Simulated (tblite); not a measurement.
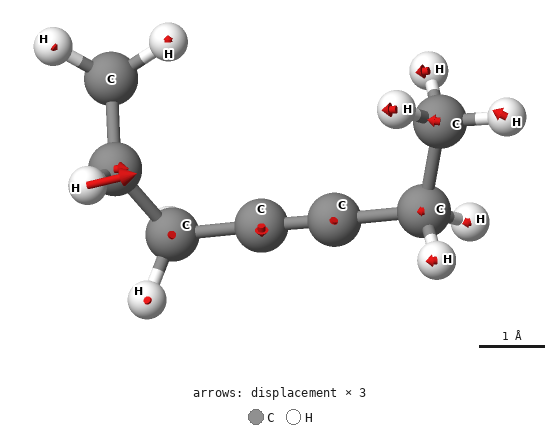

A relaxation of C$_{7}$H$_{11}$ (multiplicity 2). The starting structure is drawn; red arrows show the displacements, magnified 3 times. The two geometries are superimposed by the best rigid fit.

Style: ball-and-stick. Shown at a tilt.

Method: GFN2-xTB geometry optimisation, gas phase in tblite 0.8.0. 

> Atoms of which element are displaced furthest, and by how much?

Hydrogen: up to 0.28 Å, against 0.08 Å for carbon.

> Describe the change and its energy.

The energy falls by 1.27 kcal/mol in 52 geometry steps. An H atom moves most after the best rigid fit: 0.28 Å. By element the largest moves are H 0.28 Å, C 0.08 Å. Some distances before and after: C–H 1.105 → 1.090 Å, C–H 1.092 → 1.077 Å, C–C 1.465 → 1.452 Å, C–C 1.497 → 1.486 Å. Bond angles that change, for instance: C–C–H 111.3° → 108.3°, H–C–H 106.3° → 109.0°, C–C–C 178.6° → 175.9°.

Cost: the GFN2-xTB geometry optimisation behind this (18 atoms in its input) needed 0.28 s of wall time on one thread of Arm Neoverse V1, with a peak memory of 0.18 GiB. The host was shared with other jobs.
